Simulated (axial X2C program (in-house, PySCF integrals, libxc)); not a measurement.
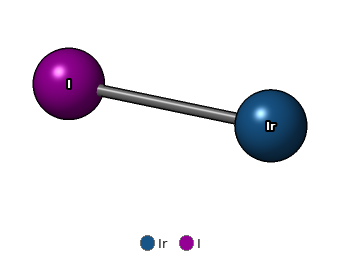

**Figure 1.** The molecule at the reference distance of 2.457 Å.

# Run report: IrI⁺, relativistic diatomic calculation

- system: IrI⁺, single determinant with Ω = 7/2 (not the lowest found). The distance is the PBE0 minimum at charge 1.
- method: expectation values, HF and Kohn-Sham, two-component X2C with atomic mean-field Coulomb and Gaunt terms, Ir dyall-cv3z, I dyall-cv3z (cores contracted) (axial X2C program (in-house, PySCF integrals, libxc))

## The input
```
{"zs": [77, 53], "q": 1, "bas": ["dyall-cv3z", "dyall-cv3z"], "r0": 2.55, "levels": ["PBE0", "HF", "PBE", "BP86", "LDA"], "nst": 2}
```

The line is the task of a batch: nuclear charges, charge, bases, the levels to run, a first guess of the distance and further settings. This report covers the levels named above. The log is that of the reference distance, started from orbitals converged before.

Launched within a batch (the task file carries these settings):
```bash
python <driver script> task.json out
```

## Log
```
two-component X2C + atomic mean field  PBE0
basis functions 302  fitting functions 1510  grid points 5799
iter        total energy     max residual
   1     -24942.332805663     4.55e-05
   2     -24942.332805664     8.72e-06
converged
one-electron -35900.81734762  Coulomb 10635.37577768  exact exchange -131.83409641  xc functional -403.54424544  nuclear repulsion 878.94676344  atomic mean-field constant -20.45965730
```

## Expectation values by level of theory

| quantity | PBE0 | HF | PBE | BP86 | LDA |
| --- | --- | --- | --- | --- | --- |
| effective field for an electron dipole moment (GV/cm) | 6.04 | 13.5 | 3.35 | 3.07 | 5.70 |
| field gradient at the first nucleus (a.u.) | −0.102 | −1.95 | 0.967 | 1.08 | 1.35 |
| field gradient at the second nucleus (a.u.) | 4.72 | 7.85 | 4.40 | 4.48 | 4.52 |
| A∥/gI, first nucleus (MHz) | 556 | 697 | 578 | 589 | 464 |
| A∥/gI, second nucleus (MHz) | −80.3 | −34.2 | −113 | −109 | −104 |

Each column comes from one determinant with 3 or more unpaired spinors, which can mix states, in a basis with contracted cores. The levels disagree widely: the effective field runs from 3.07 to 13.5 GV/cm, A∥/gI at the second nucleus runs from −113 to −34.2 MHz and the field gradient at the first nucleus runs from −1.95 to 1.35 a.u. They may not all have settled in the same state, and these values aren't reliable properties of the molecule.

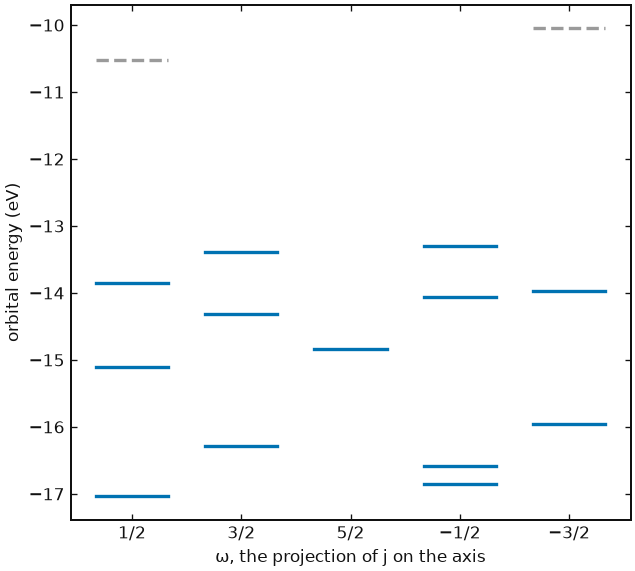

**Figure 2.** Orbital energies (PBE0) near the frontier at 2.46 Å, filled (solid) and empty (dashed). The highest filled spinor (−1/2; 54 % Ir d, 27 % Ir s) lies at −13.31 eV, the lowest empty one (1/2; 66 % Ir d, 24 % I p) at −10.53 eV.

## Key numbers

```
   quantity                                                                 value
    outcome                       converged; the levels of theory disagree widely
   hardware  1 thread of Arm Neoverse V2, 24 GiB of memory available, shared host
  wall time                                                                  10 s
peak memory                                                              0.77 GiB
```
